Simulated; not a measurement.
# Ca on Sc(0001): the work function

The potential energy of an electron, averaged over planes parallel to the surface, for a clean slab of Sc(0001) and one with Ca on its upper face (r²SCAN). Zero is each slab's Fermi level.

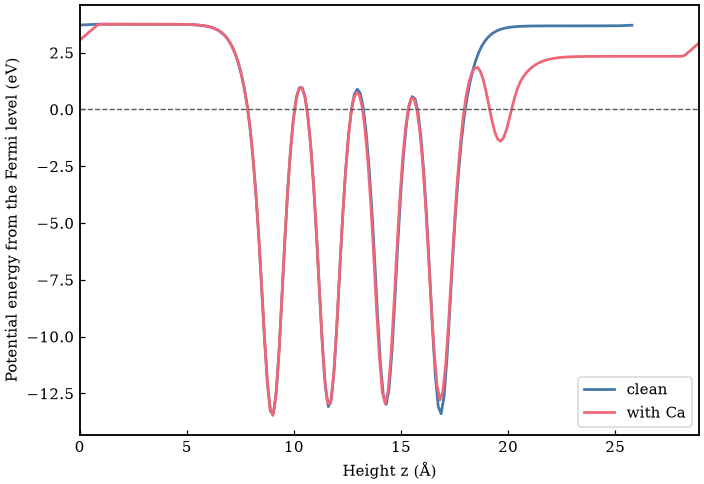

There is one Ca atom to 38.0 Å² of surface. Ca lowers the work function of the covered face from 3.68 to 2.34 eV; the bare lower face of the same slab stays at 3.75 eV. A drop means that the layer carries a dipole with its positive end outwards, of 0.28 e Å for each adsorbate. The slopes at the cell's edges are the counter-step of the dipole correction.

Values given without a source come from calculations.

Run times and hardware (r2SCAN, cutoff 500 eV), all on 4 threads of Intel Xeon Platinum 8259CL at 2.50GHz (Skylake/Cascade Lake), shared host:

| run | formula | atoms | k-mesh | wall time |
| --- | --- | --- | --- | --- |
| relaxation of atoms | Sc | 4 | 10×10×1 | 32 s |
| relaxation of atoms and DOS | CaSc16 | 17 | 5×5×1 | 18 min |
